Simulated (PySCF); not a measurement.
## Frequency calculation, with input and output: S3

- system: S3
- method: RKS-based PBE0, S def2-TZVP; non-relativistic Hamiltonian; density fitting (PySCF 2.14.0)

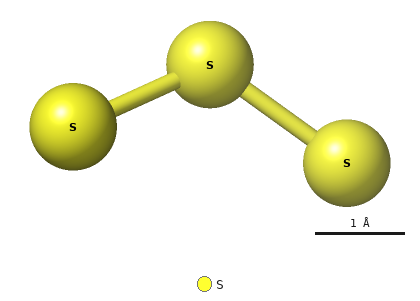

*The input geometry (ball-and-stick view, seen at a tilt).*

Bond lengths as drawn: S–S 1.90 Å.

Input file:
```python
from pyscf import gto, scf, dft
mol = gto.M(atom='''
S      0.652902    -0.027231     0.000000
S     -0.326451     0.013616     1.632986
S     -0.326451     0.013616    -1.632986''',
    basis={'S': 'def2-TZVP'},
    charge=0, spin=0)
mf = dft.RKS(mol, xc='PBE0')
mf.grids.atom_grid = (75, 302)
aux = {'S': 'def2-universal-JKFIT'}
mf = mf.density_fit(auxbasis=aux)
mf.conv_tol = 1e-09
mf.diis_space = 10
mf.max_cycle = 60
mf.verbose = 4
mf.kernel()
```

The script is an equivalent of the set-up of the self-consistent field. The run itself was carried out by a driver, which started from the orbitals of the step before it where there was one and computed the further properties.

Machine: 2 threads of Arm Neoverse V1, 24 GiB of memory available, shared host.

Launch command:
```bash
OMP_NUM_THREADS=2 python axn.py task.json out
```

Log:
```
init E= -1194.18538148315
  HOMO = -0.278313776469737  LUMO = -0.158105001742271  gap/eV = 3.27105
cycle= 1 E= -1194.18538148224  delta_E= 9.07e-10  |g|= 5.23e-05  |ddm|= 7.02e-05
  HOMO = -0.27831397772482  LUMO = -0.158105137210587  gap/eV = 3.27105
cycle= 2 E= -1194.18538147373  delta_E= 8.51e-09  |g|= 0.000161  |ddm|= 0.000216
  HOMO = -0.27831396212054  LUMO = -0.158105133094242  gap/eV = 3.27105
cycle= 3 E= -1194.18538148326  delta_E= -9.53e-09  |g|= 1.49e-06  |ddm|= 0.000163
  HOMO = -0.278313906861259  LUMO = -0.158105100501167  gap/eV = 3.27105
cycle= 4 E= -1194.18538148325  delta_E= 6.82e-13  |g|= 3.24e-07  |ddm|= 1.23e-06
  HOMO = -0.278313887823812  LUMO = -0.158105066405628  gap/eV = 3.27105
Extra cycle  E= -1194.18538148325  delta_E= 6.59e-12  |g|= 6.39e-07  |ddm|= 7.27e-07
converged SCF energy = -1194.18538148325
```

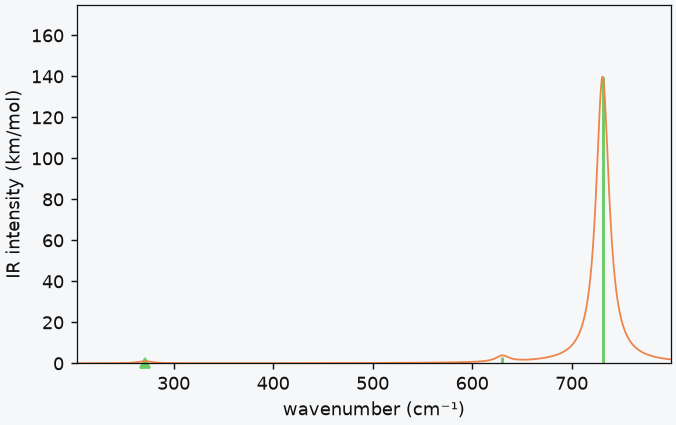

*Harmonic infrared spectrum, unscaled: sticks (degenerate modes added up, dark ones marked on the axis) with a Lorentzian envelope of 16 cm⁻¹ full width, scaled to the tallest stick.*

3 modes from 271 to 731 cm⁻¹, none imaginary. The strongest line is at 731 cm⁻¹ (140 km/mol). All modes, in cm⁻¹ (km/mol): 271 (1.1), 630 (3.0), 731 (140).

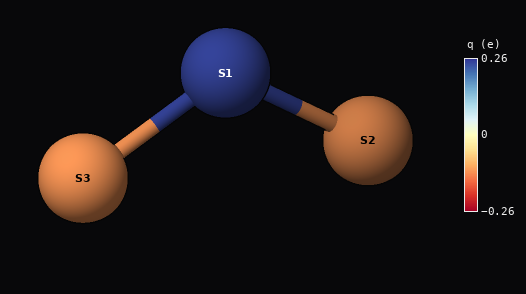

*Mulliken charges, as the colour of each atom (ball-and-stick view, seen at a tilt; atoms are numbered from 1 in the order of the input; Mulliken charges depend strongly on the basis).*

By element: S −0.12 to +0.25 e.

Results in brief:

| quantity | value |
| --- | --- |
| outcome | converged |
| total energy | −1194.185381 hartree |
| HOMO | −7.57 eV |
| LUMO | −4.30 eV |
| zero-point energy | 0.003720 hartree |
| dipole moment | 0.50 D |
| wavenumbers, lowest and highest | 271 and 731 cm⁻¹ |
| wall time | 18 s (CPU time 33 s) |
| peak memory | 1 GiB |
